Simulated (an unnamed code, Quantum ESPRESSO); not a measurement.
# Band edges of 1T-SrCl2, 1 layer under strain, part 2 of 2

Wanted: deformation of the bands of 1T-SrCl2, 1 layer, driven from Python.

Quantum ESPRESSO 7.5; plane-wave DFT, PBE, GBRV ultrasoft pseudopotentials; geometry by the unnamed code with PAW datasets.

So far: Set-up; Relaxation with the unnamed code.

## 3. Running the series

Under ESM bc1 levels count from the vacuum, or from the mean of the two vacuum levels where the sheet has a dipole, so band edges at unlike strains can be compared.

Level of this step: plane-wave DFT, PBE, GBRV ultrasoft pseudopotentials (Quantum ESPRESSO 7.5).

Contents of run.py:

```python
import json
import numpy as np
from ase import Atoms
from ase.calculators.espresso import Espresso, EspressoProfile

profile = EspressoProfile(command='mpirun -n 2 pw.x -nk 2', pseudo_dir='../pseudo')
pseudopotentials = {'Cl': 'cl_pbe_v1.4.uspp.F.UPF', 'Sr': 'sr_pbe_v1.uspp.F.UPF'}
system = {'ecutwfc': 40, 'ecutrho': 200, 'occupations': 'smearing', 'smearing': 'fd', 'degauss': 0.002}


def calculator(name, kpts, **extra):
    data = dict(control=dict(tprnfor=True, verbosity='high', disk_io='none'),
                system=system | extra,
                electrons=dict(conv_thr=1e-09, mixing_beta=0.4, mixing_mode='plain',
                               electron_maxstep=100))
    return Espresso(profile=profile, directory=name, pseudopotentials=pseudopotentials, kpts=kpts, input_data=data)


def centre(atoms):
    z = atoms.positions[:, 2]
    atoms.positions[:, 2] -= (z.max() + z.min()) / 2  # ESM wants the slab about z = 0
    return atoms

sheet = Atoms(
    ['Cl', 'Sr', 'Cl'],
    scaled_positions=[
        [0.6666666667, 0.3333333333, 0.4242259131],
        [0.0000000000, 0.0000000000, 0.5000017496],
        [0.3333333333, 0.6666666667, 0.5757723372]],
    cell=[
        [4.451538998778, 0.000000000000, 0.000000000000],
        [-2.225769499389, 3.855145858879, 0.000000000000],
        [0.000000000000, 0.000000000000, 18.470846910200]],
    pbc=True)

rows = []
for strain in [-0.03, -0.015, 0.0, 0.015, 0.03]:
    atoms = sheet.copy()
    atoms.set_cell(sheet.cell.array * [[1 + strain], [1 + strain], [1]], scale_atoms=True)
    atoms = centre(atoms)
    atoms.calc = calculator(f's{strain:+.3f}', (12, 12, 1), assume_isolated='esm', esm_bc='bc1', nbnd=16)
    energy = atoms.get_potential_energy()
    levels = np.array([atoms.calc.get_eigenvalues(kpt=i) for i in range(len(atoms.calc.get_ibz_k_points()))])
    top, bottom = levels[:, 11].max(), levels[:, 12].min()
    direct = (levels[:, 12] - levels[:, 11]).min()
    rows.append([strain, energy, top, bottom, direct])
    print(f'strain {strain:+.3f}: E = {energy:.5f} eV, valence top {top:.3f}, conduction bottom {bottom:.3f}, '
          f'gap {bottom - top:.3f}, least direct gap {direct:.3f} eV')

x, energy, top, bottom, direct = np.array(rows).T
area = np.linalg.norm(np.cross(*sheet.cell[:2]))
stiffness = np.polyfit(x, energy, 2)[0] / area * 16.0218  # C11 + C12, heights clamped
print(f'valence and conduction edges move by {np.polyfit(x, top, 1)[0]:.2f} and {np.polyfit(x, bottom, 1)[0]:.2f} eV per unit biaxial strain')
print(f'C11 + C12 with clamped heights: {stiffness:.1f} N/m')
json.dump(dict(rows=rows, stiffness=stiffness), open('result.json', 'w'))
```

The run is started by

```bash
> OMP_NUM_THREADS=1 python run.py
```

The program printed:

```text
strain -0.030: E = -1867.59455 eV, valence top -8.035, conduction bottom -2.008, gap 6.027, least direct gap 6.149 eV
strain -0.015: E = -1867.62941 eV, valence top -7.997, conduction bottom -2.101, gap 5.896, least direct gap 6.002 eV
strain +0.000: E = -1867.63973 eV, valence top -7.957, conduction bottom -2.191, gap 5.767, least direct gap 5.859 eV
strain +0.015: E = -1867.62816 eV, valence top -7.916, conduction bottom -2.276, gap 5.639, least direct gap 5.720 eV
strain +0.030: E = -1867.59710 eV, valence top -7.872, conduction bottom -2.359, gap 5.513, least direct gap 5.583 eV
valence and conduction edges move by 2.72 and -5.86 eV per unit biaxial strain
C11 + C12 with clamped heights: 45.6 N/m
```

The input that ASE wrote for the first run, and its log:

```
&CONTROL
   verbosity        = 'high'
   tprnfor          = .true.
   disk_io          = 'none'
   pseudo_dir       = '../pseudo'
/
&SYSTEM
   nbnd             = 16
   ecutwfc          = 40
   ecutrho          = 200
   occupations      = 'smearing'
   degauss          = 0.002
   smearing         = 'fd'
   assume_isolated  = 'esm'
   esm_bc           = 'bc1'
   ntyp             = 2
   nat              = 3
   ibrav            = 0
/
&ELECTRONS
   electron_maxstep = 100
   conv_thr         = 1e-09
   mixing_mode      = 'plain'
   mixing_beta      = 0.4
/
&IONS
/
&CELL
/
&FCP
/
&RISM
/
ATOMIC_SPECIES
Cl 35.45 cl_pbe_v1.4.uspp.F.UPF
Sr 87.62 sr_pbe_v1.uspp.F.UPF

K_POINTS automatic
12 12 1  0 0 0

CELL_PARAMETERS angstrom
4.31799282881466 0.00000000000000 0.00000000000000
-2.15899641440733 3.73949148311263 0.00000000000000
0.00000000000000 0.00000000000000 18.47084691020000

ATOMIC_POSITIONS angstrom
Cl 2.1589964146 1.2464971609 -1.3995953997  
Sr 0.0000000000 0.0000000000 0.0000484758  
Cl -0.0000000002 2.4929943222 1.3995953997
```

```text
Program PWSCF v.7.5 starts
[citation notice left out]

     Parallel version (MPI & OpenMP), running on       2 processor cores
     Number of MPI processes:                 2
     Threads/MPI process:                     1

     MPI processes distributed on     1 nodes
[... 1 line left out ...]

Warning: card &CELL ignored
Warning: card &FCP ignored
Warning: card &RISM ignored

     Current dimensions of program PWSCF are:
     Max number of different atomic species (ntypx) = 10
     Max number of k-points (npk) =  40000
     Max angular momentum in pseudopotentials (lmaxx) =  4
     Message from routine setup:
     using ibrav=0 with symmetry is DISCOURAGED, use correct ibrav instead

     K-points division:     npool     =       2
     Subspace diagonalization in iterative solution of the eigenvalue problem:
     a serial algorithm will be used

     G-vector sticks info
     --------------------
     sticks:   dense  smooth     PW     G-vecs:    dense   smooth      PW
     Sum         925     745    211                96289    68937   10857

     Using Slab Decomposition

     bravais-lattice index     =            0
     lattice parameter (alat)  =       8.1598  a.u.
     unit-cell volume          =    2012.6946 (a.u.)^3
     number of atoms/cell      =            3
     number of atomic types    =            2
     number of electrons       =        24.00
     number of Kohn-Sham states=           16
     kinetic-energy cutoff     =      40.0000  Ry
     charge density cutoff     =     200.0000  Ry
     scf convergence threshold =      1.0E-09
     mixing beta               =       0.4000
     number of iterations used =            8  plain     mixing
     Exchange-correlation= SLA  PW   PBE  PBE
                           (   1   4   3   4   0   0   0)

     Effective Screening Medium Method
     =================================
     Boundary Conditions: Vacuum-Slab-Vacuum
     total charge in unit cell        =   0.0000
     grid points for fit at edges     =        4

[... 10 lines left out ...]
     PseudoPot. # 1 for Cl read from file:
     ../pseudo/cl_pbe_v1.4.uspp.F.UPF
     Pseudo is Ultrasoft + core correction, Zval =  7.0
     Generated by new atomic code, or converted to UPF format
     Using radial grid of  909 points,  6 beta functions with:
                l(1) =   0
                l(2) =   0
                l(3) =   1
                l(4) =   1
                l(5) =   2
                l(6) =   2
     Q(r) pseudized with  8 coefficients,  rinner =    1.300   1.300   1.300
                                                       1.300   1.300

     PseudoPot. # 2 for Sr read from file:
     ../pseudo/sr_pbe_v1.uspp.F.UPF
     Pseudo is Ultrasoft + core correction, Zval = 10.0
     Generated by new atomic code, or converted to UPF format
     Using radial grid of  883 points,  6 beta functions with:
                l(1) =   0
[... 661 lines left out ...]

     End of self-consistent calculation

          k = 0.0000 0.0000 0.0000 (  8573 PWs)   bands (ev):

   -40.0712 -22.4490 -22.0677 -22.0677 -20.5356 -19.8731  -9.3293  -9.0480
    -9.0480  -8.1683  -8.1683  -8.1570  -2.0076  -0.9903  -0.9903  -0.7642

     occupation numbers
     1.0000   1.0000   1.0000   1.0000   1.0000   1.0000   1.0000   1.0000
     1.0000   1.0000   1.0000   1.0000   0.0000   0.0000   0.0000   0.0000

[... 108 lines left out ...]

     the Fermi energy is    -3.7488 ev

!    total energy              =    -137.26567942 Ry
     estimated scf accuracy    <          4.7E-10 Ry
     smearing contrib. (-TS)   =       0.00000000 Ry
     internal energy E=F+TS    =    -137.26567942 Ry

     The total energy is F=E-TS. E is the sum of the following terms:
     one-electron contribution =     297.53814527 Ry
     hartree contribution      =    -149.42006746 Ry
     xc contribution           =     -37.30967540 Ry
     ewald contribution        =    -248.07408182 Ry

     convergence has been achieved in  31 iterations

     negative rho (up, down):  9.516E-02 0.000E+00

     Forces acting on atoms (cartesian axes, Ry/au):

     atom    1 type  1   force =     0.00000000    0.00000000   -0.01068706
     atom    2 type  2   force =     0.00000000   -0.00000000    0.00000000
     atom    3 type  1   force =     0.00000000    0.00000000    0.01068706
     The non-local contrib.  to forces
     atom    1 type  1   force =    -0.00000000   -0.00000000    0.07139630
     atom    2 type  2   force =     0.00000000    0.00000000    0.00000000
     atom    3 type  1   force =     0.00000000    0.00000000   -0.07139630
     The ionic contribution  to forces
     atom    1 type  1   force =    -0.00000000    0.00000000  -22.34627132
     atom    2 type  2   force =    -0.00000000   -0.00000000    0.00044350
     atom    3 type  1   force =     0.00000000   -0.00000000   22.34582782
     The local contribution  to forces
     atom    1 type  1   force =    -0.00000000    0.00000000   22.26451061
     atom    2 type  2   force =     0.00000000    0.00000000   -0.00341746
     atom    3 type  1   force =     0.00000000   -0.00000000  -22.26451072
     The core correction contribution to forces
     atom    1 type  1   force =     0.00000000   -0.00000000   -0.00050589
     atom    2 type  2   force =     0.00000000    0.00000000    0.00019400
     atom    3 type  1   force =    -0.00000000    0.00000000    0.00050589
     The Hubbard contrib.    to forces
     atom    1 type  1   force =     0.00000000    0.00000000    0.00000000
     atom    2 type  2   force =     0.00000000    0.00000000    0.00000000
     atom    3 type  1   force =     0.00000000    0.00000000    0.00000000
     The SCF correction term to forces
     atom    1 type  1   force =    -0.00000000    0.00000000   -0.00003857
     atom    2 type  2   force =     0.00000000    0.00000000   -0.00000000
     atom    3 type  1   force =     0.00000000   -0.00000000    0.00003856

     Total force =     0.015114     Total SCF correction =     0.000055
     Message from routine punch:
     Nothing written, as per user request (disk_io='none')

[... 1 line left out ...]

[... 1 line left out ...]

[... 1 line left out ...]

[... 3 lines left out ...]

[... 1 line left out ...]

[... 2 lines left out ...]

[... 1 line left out ...]

[... 1 line left out ...]

=------------------------------------------------------------------------------=
   JOB DONE.
=------------------------------------------------------------------------------=
```

This step gave:

```
biaxial stiffness : 45.57 N/m
```

The band edge from the vacuum level by biaxial strain:

| biaxial strain (%) | valence top (eV) | conduction bottom (eV) |
| --- | --- | --- |
| -3.00 | -8.04 | -2.01 |
| -1.50 | -8.00 | -2.10 |
| 0.00 | -7.96 | -2.19 |
| 1.50 | -7.92 | -2.28 |
| 3.00 | -7.87 | -2.36 |

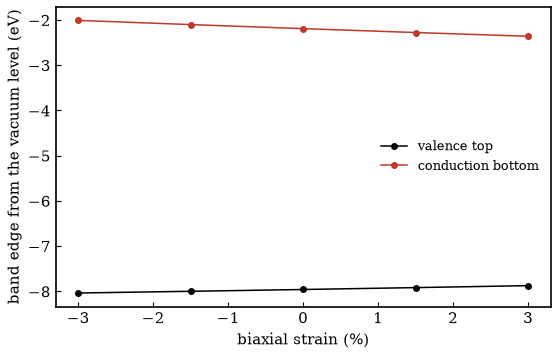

Band edge from the vacuum level against biaxial strain.

Gap against biaxial strain:

| biaxial strain (%) | on the mesh (eV) | least direct (eV) |
| --- | --- | --- |
| -3.00 | 6.03 | 6.15 |
| -1.50 | 5.90 | 6.00 |
| 0.00 | 5.77 | 5.86 |
| 1.50 | 5.64 | 5.72 |
| 3.00 | 5.51 | 5.58 |

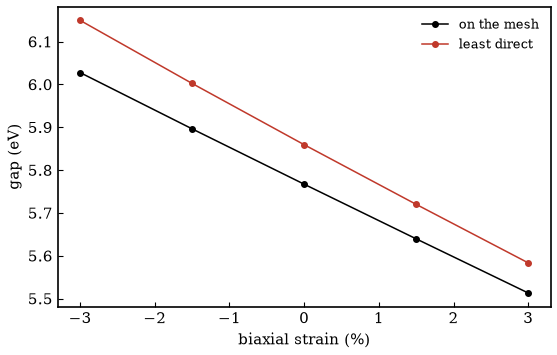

Gap against biaxial strain.

Table of energy over the lowest by biaxial strain:

| biaxial strain (%) | energy over the lowest (meV) |
| --- | --- |
| -3.00 | 45.2 |
| -1.50 | 10.3 |
| 0.00 | 0 |
| 1.50 | 11.6 |
| 3.00 | 42.6 |

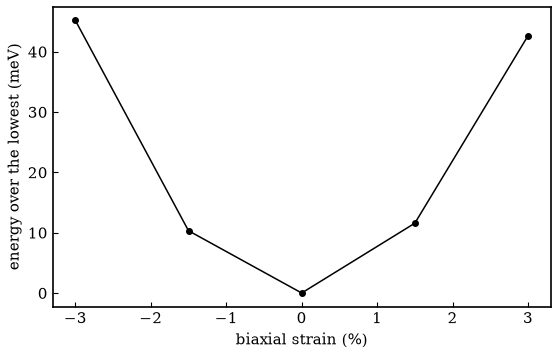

Energy over the lowest against biaxial strain.

## 4. The script: PBE, PseudoDojo norm-conserving

Level of this step: plane-wave DFT, PBE, PseudoDojo norm-conserving pseudopotentials (Quantum ESPRESSO 7.5).

run.py, as its differences from the input of step 3:

```diff
@@ -6,4 +6,4 @@
 profile = EspressoProfile(command='mpirun -n 2 pw.x -nk 2', pseudo_dir='../pseudo')
-pseudopotentials = {'Cl': 'cl_pbe_v1.4.uspp.F.UPF', 'Sr': 'sr_pbe_v1.uspp.F.UPF'}
-system = {'ecutwfc': 40, 'ecutrho': 200, 'occupations': 'smearing', 'smearing': 'fd', 'degauss': 0.002}
+pseudopotentials = {'Cl': 'Cl.dojo-sr-pbe-0.4.1-standard.upf', 'Sr': 'Sr.dojo-sr-pbe-0.4.1-standard.upf'}
+system = {'ecutwfc': 56, 'ecutrho': 224, 'occupations': 'smearing', 'smearing': 'fd', 'degauss': 0.002}
```

The run is started by

```bash
> OMP_NUM_THREADS=1 python run.py
```

The program printed:

```text
strain -0.030: E = -1831.31657 eV, valence top -8.034, conduction bottom -2.007, gap 6.027, least direct gap 6.148 eV
strain -0.015: E = -1831.35136 eV, valence top -7.997, conduction bottom -2.101, gap 5.895, least direct gap 6.001 eV
strain +0.000: E = -1831.36160 eV, valence top -7.957, conduction bottom -2.191, gap 5.766, least direct gap 5.858 eV
strain +0.015: E = -1831.34995 eV, valence top -7.915, conduction bottom -2.277, gap 5.638, least direct gap 5.718 eV
strain +0.030: E = -1831.31877 eV, valence top -7.872, conduction bottom -2.359, gap 5.512, least direct gap 5.582 eV
valence and conduction edges move by 2.71 and -5.86 eV per unit biaxial strain
C11 + C12 with clamped heights: 45.6 N/m
```

Numbers from this step:

```
biaxial stiffness : 45.59 N/m
```

Table of band edge from the vacuum level by biaxial strain:

| biaxial strain (%) | valence top (eV) | conduction bottom (eV) |
| --- | --- | --- |
| -3.00 | -8.03 | -2.01 |
| -1.50 | -8.00 | -2.10 |
| 0.00 | -7.96 | -2.19 |
| 1.50 | -7.91 | -2.28 |
| 3.00 | -7.87 | -2.36 |

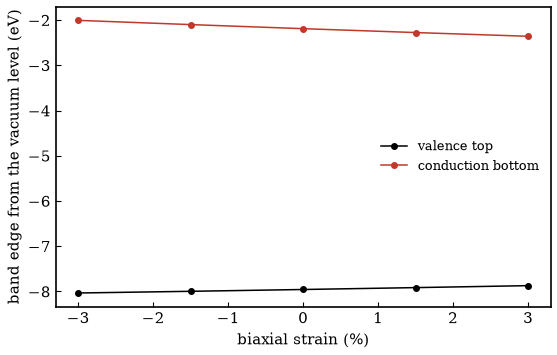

Band edge from the vacuum level, plotted against biaxial strain.

Gap against biaxial strain:

| biaxial strain (%) | on the mesh (eV) | least direct (eV) |
| --- | --- | --- |
| -3.00 | 6.03 | 6.15 |
| -1.50 | 5.90 | 6.00 |
| 0.00 | 5.77 | 5.86 |
| 1.50 | 5.64 | 5.72 |
| 3.00 | 5.51 | 5.58 |

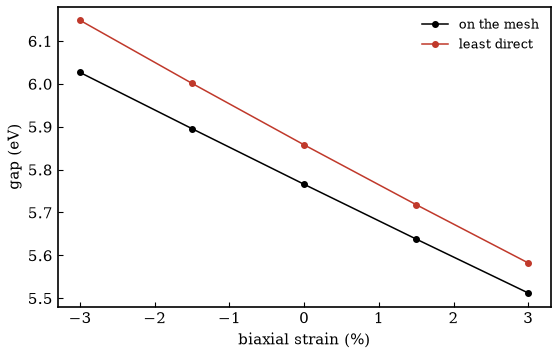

Gap against biaxial strain.

Energy over the lowest against biaxial strain:

| biaxial strain (%) | energy over the lowest (meV) |
| --- | --- |
| -3.00 | 45.0 |
| -1.50 | 10.2 |
| 0.00 | 0 |
| 1.50 | 11.6 |
| 3.00 | 42.8 |

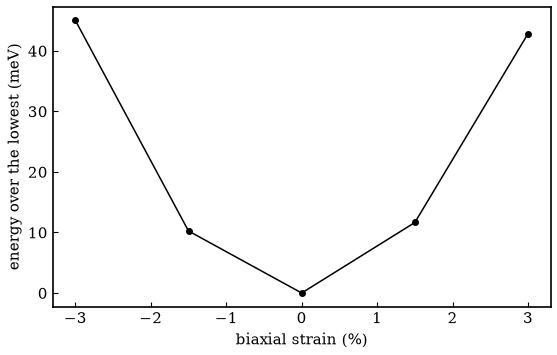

Energy over the lowest against biaxial strain.

## 5. The script, with pools = 64

One more run, with a changed input.

Level of this step: plane-wave DFT, PBE, GBRV ultrasoft pseudopotentials (Quantum ESPRESSO 7.5).

run.py, as its differences from the input of step 3:

```diff
@@ -5,3 +5,3 @@
 
-profile = EspressoProfile(command='mpirun -n 2 pw.x -nk 2', pseudo_dir='../pseudo')
+profile = EspressoProfile(command='mpirun -n 2 pw.x -nk 64', pseudo_dir='../pseudo')
 pseudopotentials = {'Cl': 'cl_pbe_v1.4.uspp.F.UPF', 'Sr': 'sr_pbe_v1.uspp.F.UPF'}
@@ -14,3 +14,3 @@
                 electrons=dict(conv_thr=1e-09, mixing_beta=0.4, mixing_mode='plain',
-                               electron_maxstep=100))
+                               electron_maxstep=60))
     return Espresso(profile=profile, directory=name, pseudopotentials=pseudopotentials, kpts=kpts, input_data=data)
@@ -36,3 +36,3 @@
 rows = []
-for strain in [-0.03, -0.015, 0.0, 0.015, 0.03]:
+for strain in [-0.03, -0.015, 0.0]:
     atoms = sheet.copy()
```

The run is started by

```bash
> OMP_NUM_THREADS=1 python run.py
```

The program printed:

```text
subprocess.CalledProcessError: the calculator's command failed
```

The input that ASE wrote for the run that failed, and its log:

```
&CONTROL
   verbosity        = 'high'
   tprnfor          = .true.
   disk_io          = 'none'
   pseudo_dir       = '../pseudo'
/
&SYSTEM
   nbnd             = 16
   ecutwfc          = 40
   ecutrho          = 200
   occupations      = 'smearing'
   degauss          = 0.002
   smearing         = 'fd'
   assume_isolated  = 'esm'
   esm_bc           = 'bc1'
   ntyp             = 2
   nat              = 3
   ibrav            = 0
/
&ELECTRONS
   electron_maxstep = 60
   conv_thr         = 1e-09
   mixing_mode      = 'plain'
   mixing_beta      = 0.4
/
&IONS
/
&CELL
/
&FCP
/
&RISM
/
ATOMIC_SPECIES
Cl 35.45 cl_pbe_v1.4.uspp.F.UPF
Sr 87.62 sr_pbe_v1.uspp.F.UPF

K_POINTS automatic
12 12 1  0 0 0

CELL_PARAMETERS angstrom
4.31799282881466 0.00000000000000 0.00000000000000
-2.15899641440733 3.73949148311263 0.00000000000000
0.00000000000000 0.00000000000000 18.47084691020000

ATOMIC_POSITIONS angstrom
Cl 2.1589964146 1.2464971609 -1.3995953997  
Sr 0.0000000000 0.0000000000 0.0000484758  
Cl -0.0000000002 2.4929943222 1.3995953997
```

```text
Program PWSCF v.7.5 starts
[citation notice left out]

     Parallel version (MPI & OpenMP), running on       2 processor cores
     Number of MPI processes:                 2
     Threads/MPI process:                     1

     MPI processes distributed on     1 nodes
[... 1 line left out ...]

Warning: card &CELL ignored
Warning: card &FCP ignored
Warning: card &RISM ignored

     Current dimensions of program PWSCF are:
     Max number of different atomic species (ntypx) = 10
     Max number of k-points (npk) =  40000
     Max angular momentum in pseudopotentials (lmaxx) =  4
     Message from routine setup:
     using ibrav=0 with symmetry is DISCOURAGED, use correct ibrav instead

 %%%%%%%%%%%%%%%%%%%%%%%%%%%%%%%%%%%%%%%%%%%%%%%%%%%%%%%%%%%%%%%%%%%%%%%%%%%%%%
     Error in routine mp_start_pools (1):
     invalid number of pools, out of range
 %%%%%%%%%%%%%%%%%%%%%%%%%%%%%%%%%%%%%%%%%%%%%%%%%%%%%%%%%%%%%%%%%%%%%%%%%%%%%%

     stopping ...
```

The input was rejected at the start.

The fault put into the input: more pools than k-points or ranks (pools = 64).

The number of pools must divide the number of ranks; pools beyond the number of k-points stand idle.

## 6. Worked from the printed numbers

Under equal strain ε in the plane, E = A (C11 + C12) ε². From the points at ±1.5 %: d²E/dε² = (10.32 + 11.57 − 2 × 0.00) meV / 0.015² = 97 eV, and 97/(2 × 17.161 Å²) × 16.02 = 45 N/m.

## 7. Results

```
C11 + C12, heights clamped, PBE, GBRV ultrasoft                                         : 46 N/m
gap on the mesh at zero strain, PBE, GBRV ultrasoft                                     : 5.77 eV
valence top below the vacuum at zero strain, PBE, GBRV ultrasoft                        : 7.96 eV
shift of the valence top per unit biaxial strain, PBE, GBRV ultrasoft                   : 2.7 eV
shift of the conduction bottom per unit biaxial strain, PBE, GBRV ultrasoft             : -5.9 eV
C11 + C12, heights clamped, PBE, PseudoDojo norm-conserving                             : 46 N/m
gap on the mesh at zero strain, PBE, PseudoDojo norm-conserving                         : 5.77 eV
valence top below the vacuum at zero strain, PBE, PseudoDojo norm-conserving            : 7.96 eV
shift of the valence top per unit biaxial strain, PBE, PseudoDojo norm-conserving       : 2.7 eV
shift of the conduction bottom per unit biaxial strain, PBE, PseudoDojo norm-conserving : -5.9 eV
```

**Reading.** The sheet's biaxial stiffness comes to 46 N/m and its gap at zero strain to 5.77 eV (PBE, GBRV ultrasoft). From −3 % to +3 % the gap on the mesh goes from 6.03 to 5.51 eV; it is indirect at every strain. Heights are clamped under strain, which makes a sheet with several atomic planes too stiff. Semilocal gaps are too small. Spin-orbit coupling is left out; depending on the atoms that carry the levels of interest, it can split and shift them by tens to hundreds of meV.

[Logs are printed without paths, hosts, clocks, repeated set-up lines and the standing remarks that a program may print on its own settings, such as how far it seeks lower states.]

[Hosts, paths, dates, database ids (printed as entryN), source tags and the programs' standing remarks are cut or masked in the printed files.]

[Maps of the electrostatic potential energy from the unnamed code leave out the sawtooth potential of an applied field or a dipole correction, so their vacuum need not be flat; planar profiles and work functions include it.]
